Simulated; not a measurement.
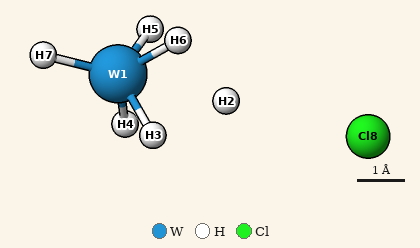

*The starting structure (ball-and-stick view, seen at a tilt; atoms are numbered from 1 in the order of the input). Sticks mark near contacts.*

Bond lengths as drawn: H–W 1.69 to 1.74 Å.

## Run report: WH₆Cl, molecular dynamics (part 1 of 4)

The run: molecular dynamics of WH₆Cl, multiplicity 2. Method and program: UHF/def2-SVP.

It belongs to a series of runs on one base structure; here: dynamics from the highest image of the converged band. Figures and captions count atoms from 1; the log counts them from 0 in places.

## The program's output
```
Engine: dft, aarch64-unknown-linux-gnu
Functional definition: HF
  exchange = exact_x
  correlation = 0
850 factors; integrals over basis functions are off by at most 3.2e-4 eV
mean field evaluation 1: about -14384.5990 eV, gradient 2.7e1 eV
mean field evaluation 2: about -14384.6027 eV, gradient 2.7e1 eV
mean field evaluation 4: about -14387.7050 eV, gradient 1.5e1 eV
mean field evaluation 8: about -14389.6454 eV, gradient 1.8e0 eV
mean field evaluation 16: about -14392.1203 eV, gradient 1.6e0 eV
mean field evaluation 32: about -14393.4372 eV, gradient 1.2e-5 eV
mean field evaluation 64: about -14393.4641 eV, gradient 9.2e-6 eV
mean field evaluation 96: about -14369.2287 eV, gradient 2.4e1 eV
mean field evaluation 128: about -14389.2161 eV, gradient 4.6e0 eV
mean field evaluation 160: about -14388.4599 eV, gradient 7.9e-1 eV
mean field evaluation 192: about -14388.3893 eV, gradient 1.9e-1 eV
mean field evaluation 224: about -14391.9026 eV, gradient 1.7e-1 eV
mean field evaluation 256: about -14389.2899 eV, gradient 1.5e-1 eV
mean field evaluation 288: about -14391.9040 eV, gradient 7.4e-5 eV
mean field evaluation 320: about -14388.9659 eV, gradient 8.9e0 eV
mean field evaluation 352: about -14382.3254 eV, gradient 1.9e1 eV
mean field evaluation 384: about -14393.5367 eV, gradient 1.6e-2 eV
mean field evaluation 416: about -14393.5367 eV, gradient 1.0e-6 eV
mean field evaluation 448: about -14393.5343 eV, gradient 1.0e-1 eV
mean field evaluation 480: about -14392.0281 eV, gradient 1.2e0 eV
mean field evaluation 512: about -14393.4609 eV, gradient 7.3e-2 eV
mean field evaluation 544: about -14391.8351 eV, gradient 3.3e-1 eV
mean field evaluation 576: about -14393.5367 eV, gradient 1.6e-4 eV
mean field evaluation 608: about -14393.4526 eV, gradient 3.5e-1 eV
mean field evaluation 640: about -14391.1745 eV, gradient 7.7e0 eV
mean field evaluation 672: about -14391.6618 eV, gradient 2.0e0 eV
mean field evaluation 704: about -14393.5367 eV, gradient 1.6e-2 eV
mean field evaluation 736: about -14393.5324 eV, gradient 8.8e-3 eV
mean field evaluation 768: about -14393.2166 eV, gradient 3.2e0 eV
mean field evaluation 800: about -14391.5983 eV, gradient 2.8e0 eV
mean field evaluation 832: about -14393.5367 eV, gradient 1.8e-3 eV
mean field evaluation 864: about -14389.6418 eV, gradient 1.8e0 eV
mean field evaluation 896: about -14389.5047 eV, gradient 1.3e0 eV
mean field -14393.53671717 eV, -528.9527180662 hartree, gradient 2.2e-10 eV, S^2 1.808703; 21 other end points of the search recorded, 0 dependent functions left out
the calculation of the forces begins
reference -14393.53671717 eV, -528.9527180662 hartree; 19, 18 occupied and 61, 62 virtual orbitals, 850 factors
md step     0: t =     0.00 fs  T =   300.0 K  F+E_penalty+E_count = -14393.53671717 eV  E_kin = 0.232668 eV  conserved = -14393.30404917 eV  (2479 SCF iters)
these checks for a lower state are left out or cut short: starts, cluster_reference, orbital_swaps, neighbouring_geometries, increment
850 factors; integrals over basis functions are off by at most 3.1e-4 eV
mean field evaluation 928: about -14393.4575 eV, gradient 8.5e0 eV
mean field -14393.53331581 eV, -528.9525930688 hartree, gradient 1.7e-10 eV, S^2 1.808878; 1 other end points of the search recorded, 0 dependent functions left out
the calculation of the forces begins
reference -14393.53331581 eV, -528.9525930688 hartree; 19, 18 occupied and 61, 62 virtual orbitals, 850 factors
md step     1: t =     0.50 fs  T =   295.6 K  F+E_penalty+E_count = -14393.53331581 eV  E_kin = 0.229288 eV  conserved = -14393.30402760 eV  (386 SCF iters)
[... from here on the SCF iterations and repeated set-up lines of each step are left out, up to the last step ...]
md step     2: t =     1.00 fs  T =   284.0 K  F+E_penalty+E_count = -14393.52419485 eV  E_kin = 0.220233 eV  conserved = -14393.30396210 eV  (381 SCF iters)
md step     3: t =     1.50 fs  T =   266.3 K  F+E_penalty+E_count = -14393.51039526 eV  E_kin = 0.206534 eV  conserved = -14393.30386080 eV  (455 SCF iters)
md step     4: t =     2.00 fs  T =   244.7 K  F+E_penalty+E_count = -14393.49351788 eV  E_kin = 0.189780 eV  conserved = -14393.30373809 eV  (461 SCF iters)
md step     5: t =     2.50 fs  T =   221.6 K  F+E_penalty+E_count = -14393.47549614 eV  E_kin = 0.171883 eV  conserved = -14393.30361275 eV  (514 SCF iters)
md step     6: t =     3.00 fs  T =   199.6 K  F+E_penalty+E_count = -14393.45830247 eV  E_kin = 0.154798 eV  conserved = -14393.30350438 eV  (502 SCF iters)
md step     7: t =     3.50 fs  T =   180.8 K  F+E_penalty+E_count = -14393.44364054 eV  E_kin = 0.140211 eV  conserved = -14393.30342973 eV  (433 SCF iters)
md step     8: t =     4.00 fs  T =   166.7 K  F+E_penalty+E_count = -14393.43268487 eV  E_kin = 0.129286 eV  conserved = -14393.30339868 eV  (446 SCF iters)
md step     9: t =     4.50 fs  T =   158.0 K  F+E_penalty+E_count = -14393.42592575 eV  E_kin = 0.122513 eV  conserved = -14393.30341242 eV  (448 SCF iters)
md step    10: t =     5.00 fs  T =   154.3 K  F+E_penalty+E_count = -14393.42314901 eV  E_kin = 0.119685 eV  conserved = -14393.30346367 eV  (508 SCF iters)
md step    11: t =     5.50 fs  T =   154.7 K  F+E_penalty+E_count = -14393.42354798 eV  E_kin = 0.120009 eV  conserved = -14393.30353867 eV  (408 SCF iters)
md step    12: t =     6.00 fs  T =   157.7 K  F+E_penalty+E_count = -14393.42593354 eV  E_kin = 0.122312 eV  conserved = -14393.30362131 eV  (447 SCF iters)
md step    13: t =     6.50 fs  T =   161.5 K  F+E_penalty+E_count = -14393.42898510 eV  E_kin = 0.125289 eV  conserved = -14393.30369621 eV  (454 SCF iters)
md step    14: t =     7.00 fs  T =   164.7 K  F+E_penalty+E_count = -14393.43149638 eV  E_kin = 0.127751 eV  conserved = -14393.30374518 eV  (365 SCF iters)
md step    15: t =     7.50 fs  T =   166.2 K  F+E_penalty+E_count = -14393.43265704 eV  E_kin = 0.128868 eV  conserved = -14393.30378881 eV  (368 SCF iters)
md step    16: t =     8.00 fs  T =   165.2 K  F+E_penalty+E_count = -14393.43192973 eV  E_kin = 0.128131 eV  conserved = -14393.30379839 eV  (395 SCF iters)
md step    17: t =     8.50 fs  T =   161.6 K  F+E_penalty+E_count = -14393.42914000 eV  E_kin = 0.125362 eV  conserved = -14393.30377802 eV  (387 SCF iters)
md step    18: t =     9.00 fs  T =   155.8 K  F+E_penalty+E_count = -14393.42459989 eV  E_kin = 0.120867 eV  conserved = -14393.30373329 eV  (282 SCF iters)
md step    19: t =     9.50 fs  T =   148.7 K  F+E_penalty+E_count = -14393.41901639 eV  E_kin = 0.115347 eV  conserved = -14393.30366972 eV  (384 SCF iters)
md step    20: t =    10.00 fs  T =   141.6 K  F+E_penalty+E_count = -14393.41340171 eV  E_kin = 0.109807 eV  conserved = -14393.30359466 eV  (373 SCF iters)
md step    21: t =    10.50 fs  T =   135.9 K  F+E_penalty+E_count = -14393.40895288 eV  E_kin = 0.105435 eV  conserved = -14393.30351739 eV  (368 SCF iters)
md step    22: t =    11.00 fs  T =   133.4 K  F+E_penalty+E_count = -14393.40690096 eV  E_kin = 0.103452 eV  conserved = -14393.30344869 eV  (366 SCF iters)
md step    23: t =    11.50 fs  T =   135.3 K  F+E_penalty+E_count = -14393.40833815 eV  E_kin = 0.104938 eV  conserved = -14393.30339973 eV  (370 SCF iters)
md step    24: t =    12.00 fs  T =   142.7 K  F+E_penalty+E_count = -14393.41404075 eV  E_kin = 0.110660 eV  conserved = -14393.30338030 eV  (355 SCF iters)
md step    25: t =    12.50 fs  T =   155.9 K  F+E_penalty+E_count = -14393.42431517 eV  E_kin = 0.120918 eV  conserved = -14393.30339691 eV  (255 SCF iters)
md step    26: t =    13.00 fs  T =   174.6 K  F+E_penalty+E_count = -14393.43889800 eV  E_kin = 0.135447 eV  conserved = -14393.30345100 eV  (348 SCF iters)
md step    27: t =    13.50 fs  T =   197.8 K  F+E_penalty+E_count = -14393.45693596 eV  E_kin = 0.153398 eV  conserved = -14393.30353816 eV  (341 SCF iters)
md step    28: t =    14.00 fs  T =   223.6 K  F+E_penalty+E_count = -14393.47705780 eV  E_kin = 0.173409 eV  conserved = -14393.30364854 eV  (317 SCF iters)
md step    29: t =    14.50 fs  T =   249.8 K  F+E_penalty+E_count = -14393.49753129 eV  E_kin = 0.193763 eV  conserved = -14393.30376827 eV  (234 SCF iters)
md step    30: t =    15.00 fs  T =   274.1 K  F+E_penalty+E_count = -14393.51648222 eV  E_kin = 0.212600 eV  conserved = -14393.30388179 eV  (227 SCF iters)
md step    31: t =    15.50 fs  T =   294.2 K  F+E_penalty+E_count = -14393.53214117 eV  E_kin = 0.228167 eV  conserved = -14393.30397400 eV  (242 SCF iters)
md step    32: t =    16.00 fs  T =   308.2 K  F+E_penalty+E_count = -14393.54308230 eV  E_kin = 0.239050 eV  conserved = -14393.30403223 eV  (246 SCF iters)
md step    33: t =    16.50 fs  T =   315.1 K  F+E_penalty+E_count = -14393.54842215 eV  E_kin = 0.244374 eV  conserved = -14393.30404794 eV  (289 SCF iters)
md step    34: t =    17.00 fs  T =   314.5 K  F+E_penalty+E_count = -14393.54795217 eV  E_kin = 0.243934 eV  conserved = -14393.30401828 eV  (346 SCF iters)
md step    35: t =    17.50 fs  T =   307.2 K  F+E_penalty+E_count = -14393.54218323 eV  E_kin = 0.238237 eV  conserved = -14393.30394623 eV  (324 SCF iters)
md step    36: t =    18.00 fs  T =   294.6 K  F+E_penalty+E_count = -14393.53229075 eV  E_kin = 0.228449 eV  conserved = -14393.30384180 eV  (233 SCF iters)
md step    37: t =    18.50 fs  T =   278.8 K  F+E_penalty+E_count = -14393.51995370 eV  E_kin = 0.216233 eV  conserved = -14393.30372095 eV  (296 SCF iters)
md step    38: t =    19.00 fs  T =   262.4 K  F+E_penalty+E_count = -14393.50710168 eV  E_kin = 0.203498 eV  conserved = -14393.30360319 eV  (294 SCF iters)
md step    39: t =    19.50 fs  T =   247.7 K  F+E_penalty+E_count = -14393.49560599 eV  E_kin = 0.192098 eV  conserved = -14393.30350840 eV  (247 SCF iters)
md step    40: t =    20.00 fs  T =   236.6 K  F+E_penalty+E_count = -14393.48696970 eV  E_kin = 0.183517 eV  conserved = -14393.30345224 eV  (291 SCF iters)
md step    41: t =    20.50 fs  T =   230.3 K  F+E_penalty+E_count = -14393.48208402 eV  E_kin = 0.178642 eV  conserved = -14393.30344241 eV  (290 SCF iters)
md step    42: t =    21.00 fs  T =   229.0 K  F+E_penalty+E_count = -14393.48110710 eV  E_kin = 0.177630 eV  conserved = -14393.30347726 eV  (290 SCF iters)
md step    43: t =    21.50 fs  T =   232.0 K  F+E_penalty+E_count = -14393.48348991 eV  E_kin = 0.179944 eV  conserved = -14393.30354634 eV  (292 SCF iters)
md step    44: t =    22.00 fs  T =   237.9 K  F+E_penalty+E_count = -14393.48813658 eV  E_kin = 0.184503 eV  conserved = -14393.30363377 eV  (288 SCF iters)
md step    45: t =    22.50 fs  T =   244.9 K  F+E_penalty+E_count = -14393.49365123 eV  E_kin = 0.189929 eV  conserved = -14393.30372227 eV  (277 SCF iters)
md step    46: t =    23.00 fs  T =   251.2 K  F+E_penalty+E_count = -14393.49860985 eV  E_kin = 0.194813 eV  conserved = -14393.30379670 eV  (288 SCF iters)
md step    47: t =    23.50 fs  T =   255.2 K  F+E_penalty+E_count = -14393.50180224 eV  E_kin = 0.197956 eV  conserved = -14393.30384620 eV  (206 SCF iters)
md step    48: t =    24.00 fs  T =   256.0 K  F+E_penalty+E_count = -14393.50240922 eV  E_kin = 0.198544 eV  conserved = -14393.30386491 eV  (198 SCF iters)
md step    49: t =    24.50 fs  T =   253.0 K  F+E_penalty+E_count = -14393.50010238 eV  E_kin = 0.196251 eV  conserved = -14393.30385130 eV  (282 SCF iters)
md step    50: t =    25.00 fs  T =   246.6 K  F+E_penalty+E_count = -14393.49507176 eV  E_kin = 0.191264 eV  conserved = -14393.30380769 eV  (280 SCF iters)
md step    51: t =    25.50 fs  T =   237.6 K  F+E_penalty+E_count = -14393.48799156 eV  E_kin = 0.184252 eV  conserved = -14393.30373952 eV  (196 SCF iters)
md step    52: t =    26.00 fs  T =   227.3 K  F+E_penalty+E_count = -14393.47993514 eV  E_kin = 0.176281 eV  conserved = -14393.30365455 eV  (195 SCF iters)
md step    53: t =    26.50 fs  T =   217.5 K  F+E_penalty+E_count = -14393.47224825 eV  E_kin = 0.168686 eV  conserved = -14393.30356274 eV  (188 SCF iters)
md step    54: t =    27.00 fs  T =   210.1 K  F+E_penalty+E_count = -14393.46638708 eV  E_kin = 0.162911 eV  conserved = -14393.30347560 eV  (261 SCF iters)
md step    55: t =    27.50 fs  T =   206.7 K  F+E_penalty+E_count = -14393.46373224 eV  E_kin = 0.160327 eV  conserved = -14393.30340523 eV  (258 SCF iters)
md step    56: t =    28.00 fs  T =   208.9 K  F+E_penalty+E_count = -14393.46539627 eV  E_kin = 0.162034 eV  conserved = -14393.30336240 eV  (174 SCF iters)
md step    57: t =    28.50 fs  T =   217.5 K  F+E_penalty+E_count = -14393.47205197 eV  E_kin = 0.168697 eV  conserved = -14393.30335501 eV  (176 SCF iters)
md step    58: t =    29.00 fs  T =   232.6 K  F+E_penalty+E_count = -14393.48380983 eV  E_kin = 0.180424 eV  conserved = -14393.30338601 eV  (176 SCF iters)
md step    59: t =    29.50 fs  T =   253.6 K  F+E_penalty+E_count = -14393.50017218 eV  E_kin = 0.196719 eV  conserved = -14393.30345277 eV  (270 SCF iters)
md step    60: t =    30.00 fs  T =   279.2 K  F+E_penalty+E_count = -14393.52007629 eV  E_kin = 0.216529 eV  conserved = -14393.30354715 eV  (185 SCF iters)
md step    61: t =    30.50 fs  T =   307.3 K  F+E_penalty+E_count = -14393.54202303 eV  E_kin = 0.238366 eV  conserved = -14393.30365688 eV  (263 SCF iters)
md step    62: t =    31.00 fs  T =   335.9 K  F+E_penalty+E_count = -14393.56426966 eV  E_kin = 0.260502 eV  conserved = -14393.30376786 eV  (251 SCF iters)
md step    63: t =    31.50 fs  T =   362.6 K  F+E_penalty+E_count = -14393.58505448 eV  E_kin = 0.281188 eV  conserved = -14393.30386602 eV  (189 SCF iters)
md step    64: t =    32.00 fs  T =   385.4 K  F+E_penalty+E_count = -14393.60281981 eV  E_kin = 0.298881 eV  conserved = -14393.30393929 eV  (188 SCF iters)
md step    65: t =    32.50 fs  T =   402.8 K  F+E_penalty+E_count = -14393.61640391 eV  E_kin = 0.312425 eV  conserved = -14393.30397889 eV  (181 SCF iters)
md step    66: t =    33.00 fs  T =   414.2 K  F+E_penalty+E_count = -14393.62518043 eV  E_kin = 0.321200 eV  conserved = -14393.30398024 eV  (183 SCF iters)
md step    67: t =    33.50 fs  T =   419.3 K  F+E_penalty+E_count = -14393.62913081 eV  E_kin = 0.325188 eV  conserved = -14393.30394324 eV  (185 SCF iters)
md step    68: t =    34.00 fs  T =   419.0 K  F+E_penalty+E_count = -14393.62884170 eV  E_kin = 0.324968 eV  conserved = -14393.30387327 eV  (186 SCF iters)
md step    69: t =    34.50 fs  T =   414.7 K  F+E_penalty+E_count = -14393.62542019 eV  E_kin = 0.321640 eV  conserved = -14393.30378031 eV  (268 SCF iters)
md step    70: t =    35.00 fs  T =   408.3 K  F+E_penalty+E_count = -14393.62033297 eV  E_kin = 0.316654 eV  conserved = -14393.30367849 eV  (164 SCF iters)
md step    71: t =    35.50 fs  T =   401.8 K  F+E_penalty+E_count = -14393.61518293 eV  E_kin = 0.311599 eV  conserved = -14393.30358402 eV  (164 SCF iters)
md step    72: t =    36.00 fs  T =   397.1 K  F+E_penalty+E_count = -14393.61145569 eV  E_kin = 0.307943 eV  conserved = -14393.30351220 eV  (123 SCF iters)
md step    73: t =    36.50 fs  T =   395.6 K  F+E_penalty+E_count = -14393.61028068 eV  E_kin = 0.306806 eV  conserved = -14393.30347422 eV  (171 SCF iters)
md step    74: t =    37.00 fs  T =   398.1 K  F+E_penalty+E_count = -14393.61225668 eV  E_kin = 0.308782 eV  conserved = -14393.30347485 eV  (269 SCF iters)
md step    75: t =    37.50 fs  T =   404.7 K  F+E_penalty+E_count = -14393.61737870 eV  E_kin = 0.313868 eV  conserved = -14393.30351103 eV  (128 SCF iters)
md step    76: t =    38.00 fs  T =   414.6 K  F+E_penalty+E_count = -14393.62508264 eV  E_kin = 0.321509 eV  conserved = -14393.30357323 eV  (145 SCF iters)
md step    77: t =    38.50 fs  T =   426.5 K  F+E_penalty+E_count = -14393.63439166 eV  E_kin = 0.330744 eV  conserved = -14393.30364787 eV  (128 SCF iters)
md step    78: t =    39.00 fs  T =   438.9 K  F+E_penalty+E_count = -14393.64412708 eV  E_kin = 0.340407 eV  conserved = -14393.30372040 eV  (232 SCF iters)
md step    79: t =    39.50 fs  T =   450.5 K  F+E_penalty+E_count = -14393.65313559 eV  E_kin = 0.349358 eV  conserved = -14393.30377802 eV  (125 SCF iters)
md step    80: t =    40.00 fs  T =   459.9 K  F+E_penalty+E_count = -14393.66049069 eV  E_kin = 0.356679 eV  conserved = -14393.30381152 eV  (231 SCF iters)
md step    81: t =    40.50 fs  T =   466.5 K  F+E_penalty+E_count = -14393.66563962 eV  E_kin = 0.361824 eV  conserved = -14393.30381596 eV  (146 SCF iters)
md step    82: t =    41.00 fs  T =   470.2 K  F+E_penalty+E_count = -14393.66848559 eV  E_kin = 0.364695 eV  conserved = -14393.30379026 eV  (120 SCF iters)
md step    83: t =    41.50 fs  T =   471.5 K  F+E_penalty+E_count = -14393.66940846 eV  E_kin = 0.365672 eV  conserved = -14393.30373641 eV  (134 SCF iters)
md step    84: t =    42.00 fs  T =   471.4 K  F+E_penalty+E_count = -14393.66923492 eV  E_kin = 0.365576 eV  conserved = -14393.30365868 eV  (133 SCF iters)
md step    85: t =    42.50 fs  T =   471.4 K  F+E_penalty+E_count = -14393.66917021 eV  E_kin = 0.365607 eV  conserved = -14393.30356277 eV  (117 SCF iters)
md step    86: t =    43.00 fs  T =   473.5 K  F+E_penalty+E_count = -14393.67070384 eV  E_kin = 0.367248 eV  conserved = -14393.30345570 eV  (128 SCF iters)
md step    87: t =    43.50 fs  T =   479.9 K  F+E_penalty+E_count = -14393.67549769 eV  E_kin = 0.372153 eV  conserved = -14393.30334438 eV  (117 SCF iters)
md step    88: t =    44.00 fs  T =   492.6 K  F+E_penalty+E_count = -14393.68527078 eV  E_kin = 0.382036 eV  conserved = -14393.30323497 eV  (118 SCF iters)
md step    89: t =    44.50 fs  T =   513.9 K  F+E_penalty+E_count = -14393.70169624 eV  E_kin = 0.398565 eV  conserved = -14393.30313132 eV  (116 SCF iters)
md step    90: t =    45.00 fs  T =   545.8 K  F+E_penalty+E_count = -14393.72633582 eV  E_kin = 0.423303 eV  conserved = -14393.30303263 eV  (128 SCF iters)
md step    91: t =    45.50 fs  T =   590.2 K  F+E_penalty+E_count = -14393.76064501 eV  E_kin = 0.457714 eV  conserved = -14393.30293072 eV  (119 SCF iters)
md step    92: t =    46.00 fs  T =   648.9 K  F+E_penalty+E_count = -14393.80608962 eV  E_kin = 0.503283 eV  conserved = -14393.30280668 eV  (121 SCF iters)
md step    93: t =    46.50 fs  T =   724.4 K  F+E_penalty+E_count = -14393.86442353 eV  E_kin = 0.561797 eV  conserved = -14393.30262622 eV  (104 SCF iters)
md step    94: t =    47.00 fs  T =   819.9 K  F+E_penalty+E_count = -14393.93819778 eV  E_kin = 0.635866 eV  conserved = -14393.30233191 eV  (114 SCF iters)
md step    95: t =    47.50 fs  T =   941.0 K  F+E_penalty+E_count = -14394.03162055 eV  E_kin = 0.729794 eV  conserved = -14393.30182628 eV  (109 SCF iters)
md step    96: t =    48.00 fs  T =  1097.4 K  F+E_penalty+E_count = -14394.15201298 eV  E_kin = 0.851077 eV  conserved = -14393.30093645 eV  (103 SCF iters)
md step    97: t =    48.50 fs  T =  1306.2 K  F+E_penalty+E_count = -14394.31240077 eV  E_kin = 1.013068 eV  conserved = -14393.29933300 eV  (101 SCF iters)
md step    98: t =    49.00 fs  T =  1599.1 K  F+E_penalty+E_count = -14394.53650581 eV  E_kin = 1.240169 eV  conserved = -14393.29633657 eV  (100 SCF iters)
md step    99: t =    49.50 fs  T =  2035.8 K  F+E_penalty+E_count = -14394.86921517 eV  E_kin = 1.578866 eV  conserved = -14393.29034874 eV  (125 SCF iters)
md step   100: t =    50.00 fs  T =  2625.9 K  F+E_penalty+E_count = -14395.33981357 eV  E_kin = 2.036566 eV  conserved = -14393.30324733 eV  (106 SCF iters)
md step   101: t =    50.50 fs  T =  3289.9 K  F+E_penalty+E_count = -14395.85948398 eV  E_kin = 2.551515 eV  conserved = -14393.30796929 eV  (98 SCF iters)
md step   102: t =    51.00 fs  T =  3920.3 K  F+E_penalty+E_count = -14396.35953328 eV  E_kin = 3.040436 eV  conserved = -14393.31909748 eV  (97 SCF iters)
md step   103: t =    51.50 fs  T =  4316.1 K  F+E_penalty+E_count = -14396.68833892 eV  E_kin = 3.347366 eV  conserved = -14393.34097332 eV  (99 SCF iters)
md step   104: t =    52.00 fs  T =  4119.1 K  F+E_penalty+E_count = -14396.56575430 eV  E_kin = 3.194606 eV  conserved = -14393.37114850 eV  (124 SCF iters)
md step   105: t =    52.50 fs  T =  2971.1 K  F+E_penalty+E_count = -14395.67795548 eV  E_kin = 2.304253 eV  conserved = -14393.37370201 eV  (104 SCF iters)
md step   106: t =    53.00 fs  T =  1234.3 K  F+E_penalty+E_count = -14394.24477202 eV  E_kin = 0.957261 eV  conserved = -14393.28751144 eV  (95 SCF iters)
md step   107: t =    53.50 fs  T =   512.6 K  F+E_penalty+E_count = -14393.62155612 eV  E_kin = 0.397566 eV  conserved = -14393.22398990 eV  (70 SCF iters)
md step   108: t =    54.00 fs  T =  1689.2 K  F+E_penalty+E_count = -14394.62840738 eV  E_kin = 1.310077 eV  conserved = -14393.31833058 eV  (36 SCF iters)
md step   109: t =    54.50 fs  T =  3393.5 K  F+E_penalty+E_count = -14396.01175516 eV  E_kin = 2.631828 eV  conserved = -14393.37992709 eV  (45 SCF iters)
md step   110: t =    55.00 fs  T =  4282.6 K  F+E_penalty+E_count = -14396.68487145 eV  E_kin = 3.321443 eV  conserved = -14393.36342869 eV  (45 SCF iters)
md step   111: t =    55.50 fs  T =  4286.1 K  F+E_penalty+E_count = -14396.65809414 eV  E_kin = 3.324094 eV  conserved = -14393.33400025 eV  (44 SCF iters)
```

The run behind this (8 atoms in its input) took 12 min of wall time on one thread of Arm Neoverse V2, with a peak memory of 0.21 GiB. Command: `dft run input.yaml --threads 1 --pin off --max-ram 2048MiB --backend cpu --events-out ev --progress --plain --runs-dir out`. The host was shared, so the time is rough. The program was a development build.
